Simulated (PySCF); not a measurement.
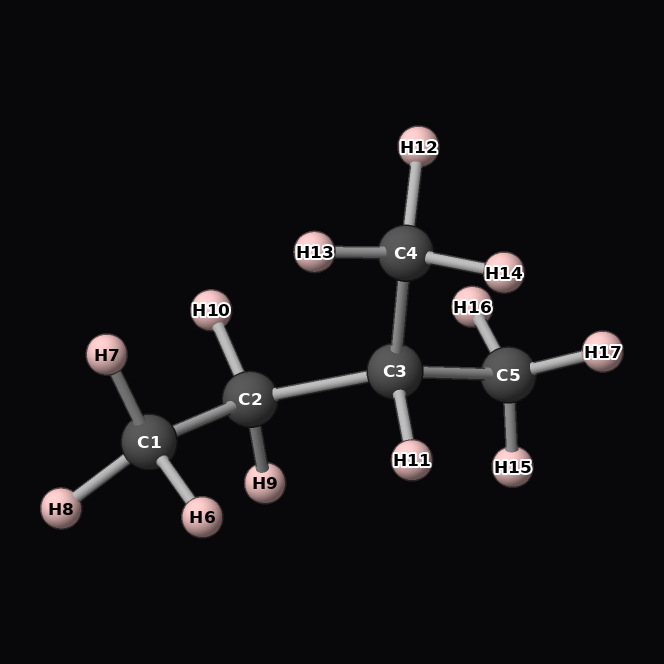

The questions are on isotropic NMR shieldings of the H atoms. Geometry: a distorted geometry made from a computed GFN2-xTB structure, not a minimum. Level of theory: GIAO PBE0/pcSseg-1 NMR shielding, non-relativistic, gas phase (PySCF 2.14.0).

List the isotropic NMR shieldings of the H atoms.

```csv
atom,σ (ppm)
H6,29.78
H7,28.67
H8,28.92
H9,29.54
H10,29.99
H11,30.40
H12,28.54
H13,29.44
H14,28.33
H15,31.87
H16,30.02
H17,31.35
```

Time and hardware: the PBE0/pcSseg-1 NMR shielding run behind this (17 atoms in its input) took 19 s (wall time) on one thread (processor not recorded).
